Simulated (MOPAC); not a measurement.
# C2H8AsSi (SMILES [CH2][AsH][SiH2]C), step by step, part 2 of 2

MOPAC 23.2.5.

### 5 The quartet: a single-point energy at PM3 (COSMO water) (run 4)

Contents of input.mop:

```
DISP UHF QUARTET EPS=78.4 1SCF PM3 AUX(PRECISION=6) THREADS=1
C2H8AsSi energy

C -0.085234 1 2.331772 1 -0.142166 1
As -0.772789 1 1.277284 1 1.271781 1
Si -0.803561 1 -0.853608 1 0.174249 1
C 0.781670 1 -1.549820 1 -0.515086 1
H -0.707750 1 2.527161 1 -1.000893 1
H 0.874551 1 2.819524 1 -0.126401 1
H 0.523071 1 1.093753 1 2.048858 1
H -1.352268 1 -1.776404 1 1.212499 1
H -1.817521 1 -0.734188 1 -0.916244 1
H 0.602141 1 -2.542497 1 -0.945256 1
H 1.556274 1 -1.666570 1 0.249906 1
H 1.201425 1 -0.926426 1 -1.311227 1
```

On the command line:

```console
$ mopac input.mop
```

input.out:

```text
MOPAC v23.2.5
PM3 CALCULATION RESULTS
[...]
           Empirical Formula: C2 H8 As Si  =    12 atoms
      MOLECULAR POINT GROUP   :   C1
[...]
     SCF FIELD WAS ACHIEVED
[...]
                              SUM =         81.22289 KCAL/MOL = FINAL HEAT OF FORMATION
          VAN DER WAALS AREA      =        142.02 SQUARE ANGSTROMS
          TOTAL ENERGY            =       -554.67637 EV
          ELECTRONIC ENERGY       =       -472.00649 EV
          CORE-CORE REPULSION     =        -82.66988 EV
          DIELECTRIC ENERGY       =         -0.18736 EV
          COSMO AREA              =        142.02 SQUARE ANGSTROMS
          COSMO VOLUME            =        137.50 CUBIC ANGSTROMS
          IONIZATION POTENTIAL    =          6.745273 EV
          ALPHA SOMO LUMO (EV)    =         -6.745  0.495
          BETA  SOMO LUMO (EV)    =         -9.843 -3.252
[...]
                             CARTESIAN COORDINATES
   1    C       -0.085234000     2.331772000    -0.142166000
   2   As       -0.772789000     1.277284000     1.271781000
   3   Si       -0.803561000    -0.853608000     0.174249000
   4    C        0.781670000    -1.549820000    -0.515086000
   5    H       -0.707750000     2.527161000    -1.000893000
   6    H        0.874551000     2.819524000    -0.126401000
   7    H        0.523071000     1.093753000     2.048858000
   8    H       -1.352268000    -1.776404000     1.212499000
   9    H       -1.817521000    -0.734188000    -0.916244000
  10    H        0.602141000    -2.542497000    -0.945256000
  11    H        1.556274000    -1.666570000     0.249906000
  12    H        1.201425000    -0.926426000    -1.311227000
[...]
              NET ATOMIC CHARGES AND DIPOLE CONTRIBUTIONS
  ATOM NO.   TYPE          CHARGE      No. of ELECS.   s-Pop       p-Pop
    1          C          -0.365143        4.3651     1.28056     3.08459
    2         As           0.596699        4.4033     1.63064     2.77267
    3         Si           0.067219        3.9328     1.19095     2.74183
    4          C          -0.278857        4.2789     1.15191     3.12695
    5          H           0.087479        0.9125     0.91252
    6          H           0.103078        0.8969     0.89692
    7          H          -0.096642        1.0966     1.09664
    8          H          -0.148294        1.1483     1.14829
    9          H          -0.148537        1.1485     1.14854
   10          H           0.062215        0.9378     0.93778
   11          H           0.060267        0.9397     0.93973
   12          H           0.060516        0.9395     0.93948
 DIPOLE           X         Y         Z       TOTAL
 POINT-CHG.    -0.239     3.599     2.405     4.335
 HYBRID         0.533    -0.914    -0.888     1.381
 SUM            0.293     2.685     1.517     3.098
[...]
                    (S**2)  =    3.784028
[...]
 * JOB ENDED NORMALLY *
[...]
```

Wall time 0.08 s (1 thread of Arm Neoverse N1, shared host).

### 6 The quartet: a structure relaxation at PM3 (COSMO water) (run 5)

Contents of input.mop:

```
PM3 QUARTET EPS=78.4 CYCLES=200 GNORM=0.1 UHF AUX(PRECISION=6) T=10M THREADS=1
PM3 optimise

C     -0.085234 1     2.331772 1    -0.142166 1
As    -0.772789 1     1.277284 1     1.271781 1
Si    -0.803561 1    -0.853608 1     0.174249 1
C      0.781670 1    -1.549820 1    -0.515086 1
H     -0.707750 1     2.527161 1    -1.000893 1
H      0.874551 1     2.819524 1    -0.126401 1
H      0.523071 1     1.093753 1     2.048858 1
H     -1.352268 1    -1.776404 1     1.212499 1
H     -1.817521 1    -0.734188 1    -0.916244 1
H      0.602141 1    -2.542497 1    -0.945256 1
H      1.556274 1    -1.666570 1     0.249906 1
H      1.201425 1    -0.926426 1    -1.311227 1
```

On the command line:

```console
$ mopac input.mop
```

input.out:

```text
MOPAC v23.2.5
PM3 CALCULATION RESULTS
[...]
 *  GNORM      - EXIT WHEN GRADIENT NORM DROPS BELOW 0.100
[...]
           Empirical Formula: C2 H8 As Si  =    12 atoms
      MOLECULAR POINT GROUP   :   C1
[...]
 CYCLE:     1 TIME:   0.055 TIME LEFT: 10.00M  GRAD.:    63.453 HEAT:  81.22318
[...]
 CYCLE:   155 TIME:   0.008 TIME LEFT:  9.97M  GRAD.:     0.130 HEAT:  47.06816
[...]
     SCF FIELD WAS ACHIEVED
[...]
          FINAL HEAT OF FORMATION =         47.06816 KCAL/MOL =     196.93320 KJ/MOL
          VAN DER WAALS AREA      =        143.57 SQUARE ANGSTROMS
          DIELECTRIC ENERGY       =         -0.04493 EV
          COSMO AREA              =        143.57 SQUARE ANGSTROMS
          COSMO VOLUME            =        135.44 CUBIC ANGSTROMS
          GRADIENT NORM           =          0.13029          =       0.03761 PER ATOM
          IONIZATION POTENTIAL    =          7.638921 EV
          ALPHA SOMO LUMO (EV)    =         -7.639  0.082
          BETA  SOMO LUMO (EV)    =        -10.715 -0.961
          NO. OF ALPHA ELECTRONS  =         14
          NO. OF BETA  ELECTRONS  =         11
          MOLECULAR WEIGHT        =        135.0923         POINT GROUP:  Cs
[...]
                             CARTESIAN COORDINATES
   1    C        0.230726089     2.652886947     0.187658721
   2   As       -0.790934413     1.261045873     0.919540492
   3   Si       -0.634851111    -1.053191801     0.454273071
   4    C        0.628500424    -1.679365643    -0.769314047
   5    H       -0.076764572     3.167072552    -0.708374452
   6    H        1.149168031     2.981291137     0.646548052
   7    H       -1.789218767     1.850235342     1.902579132
   8    H       -0.407598717    -1.727864710     1.769561625
   9    H       -1.995617505    -1.478844966     0.002282158
  10    H        0.548225436    -2.764705249    -0.896529059
  11    H        1.653641331    -1.469693497    -0.446947900
  12    H        0.501986942    -1.230893257    -1.760099476
[...]
              NET ATOMIC CHARGES AND DIPOLE CONTRIBUTIONS
  ATOM NO.   TYPE          CHARGE      No. of ELECS.   s-Pop       p-Pop
    1          C          -0.387880        4.3879     1.28521     3.10267
    2         As           0.497913        4.5021     1.71420     2.78789
    3         Si           0.220044        3.7800     1.09334     2.68662
    4          C          -0.296797        4.2968     1.15391     3.14288
    5          H           0.092910        0.9071     0.90709
    6          H           0.092881        0.9071     0.90712
    7          H          -0.134190        1.1342     1.13419
    8          H          -0.135307        1.1353     1.13531
    9          H          -0.135381        1.1354     1.13538
   10          H           0.062839        0.9372     0.93716
   11          H           0.061397        0.9386     0.93860
   12          H           0.061569        0.9384     0.93843
 DIPOLE           X         Y         Z       TOTAL
 POINT-CHG.     0.107     1.358     0.098     1.366
 HYBRID         0.267    -0.342    -0.292     0.523
 SUM            0.375     1.016    -0.194     1.100
[...]
                    (S**2)  =    3.804512
[...]
 * JOB ENDED NORMALLY *
[...]
```

Run time: 2 s. Hardware: 1 thread of Arm Neoverse N1, shared host.

Steps, from the record of the run:

```tsv
step	energy from the first frame kept (eV)	largest force (eV/Å)
0	0.0000	2.0469
7	-0.8911	1.0568
14	-1.3109	0.3725
21	-1.4008	0.1736
28	-1.4409	0.1356
35	-1.4596	0.1075
42	-1.4661	0.0249
49	-1.4664	0.0043
56	-1.4666	0.0090
63	-1.4672	0.0152
70	-1.4680	0.0674
77	-1.4694	0.0527
84	-1.4713	0.0496
91	-1.4750	0.0781
98	-1.4784	0.0907
105	-1.4800	0.0350
112	-1.4805	0.0189
119	-1.4798	0.0765
126	-1.4803	0.0099
133	-1.4808	0.0187
140	-1.4810	0.0334
147	-1.4811	0.0100
154	-1.4811	0.0021
```

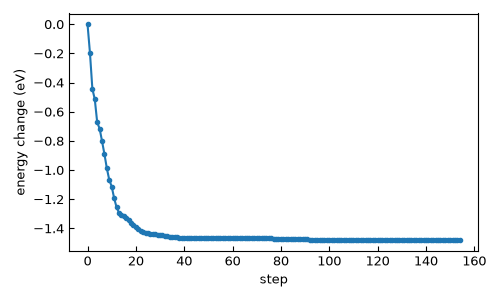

Energy along the run.

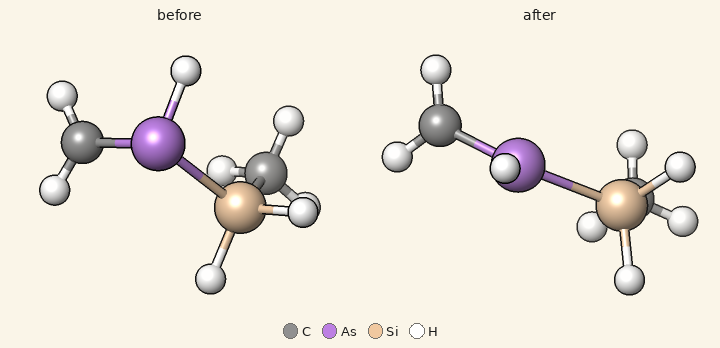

Before and after, at one scale.

After the run. Bond lengths: C1–As2 1.875 Å, As2–Si3 2.366 Å, Si3–C4 1.867 Å, C1–H5 1.078 Å, C1–H6 1.078 Å, As2–H7 1.520 Å, Si3–H8 1.496 Å, Si3–H9 1.496 Å, C4–H10 1.096 Å, C4–H11 1.095 Å, C4–H12 1.095 Å. Some angles: C1–As2–Si3 127.8°, As2–Si3–C4 120.1°, C1–As2–H7 108.8°, Si3–As2–H7 123.4°, As2–C1–H5 121.5°, As2–C1–H6 121.6°, As2–Si3–H8 106.2°, As2–Si3–H9 106.1°, C4–Si3–H8 108.8°, C4–Si3–H9 108.8°.

### 7 Results

This closing draws on all 2 parts.

```
                                                              quantity          value
                                             run 1, PM3: dipole moment         1.76 D
                                run 1, PM3: HOMO energy (over α and β)       -8.64 eV
                                run 1, PM3: LUMO energy (over α and β)       -1.26 eV
                                         run 1, PM3: heat of formation  22.8 kcal/mol
                                                      run 1, PM3: ⟨S²⟩          0.796
                                run 2, PM3: lowest harmonic wavenumber        44 cm⁻¹
                               run 2, PM3: highest harmonic wavenumber      3226 cm⁻¹
                                         run 2, PM3: zero-point energy   216.4 kJ/mol
                                run 3, PM3: HOMO energy (over α and β)       -8.63 eV
                                          quartet, run 4: total energy   -20.38398 Eh
                                         quartet, run 4: dipole moment         3.10 D
                            quartet, run 4: HOMO energy (over α and β)       -6.75 eV
                            quartet, run 4: LUMO energy (over α and β)       -3.25 eV
                                     quartet, run 4: heat of formation  81.2 kcal/mol
                                                  quartet, run 4: ⟨S²⟩          3.784
                                         quartet, run 5: dipole moment         1.10 D
                            quartet, run 5: HOMO energy (over α and β)       -7.64 eV
                            quartet, run 5: LUMO energy (over α and β)       -0.96 eV
                                     quartet, run 5: heat of formation  47.1 kcal/mol
                                                  quartet, run 5: ⟨S²⟩          3.805
                      vertical energy of the quartet above the doublet       2.532 eV
adiabatic energy of the quartet above the doublet (no zero-point term)       1.051 eV
```

What this shows: At this shape the quartet lies 2.53 eV (244 kJ/mol) above the doublet. The adiabatic energy of the quartet above the doublet (no zero-point term) is 1.05 eV (101 kJ/mol). The optimisation (run 1, PM3) took 205 steps and changed the energy by -0.181 eV. All 30 modes (run 2, PM3) are real, so the shape is a minimum at this level. The optimisation (quartet, run 5) took 154 steps and changed the energy by -1.481 eV.
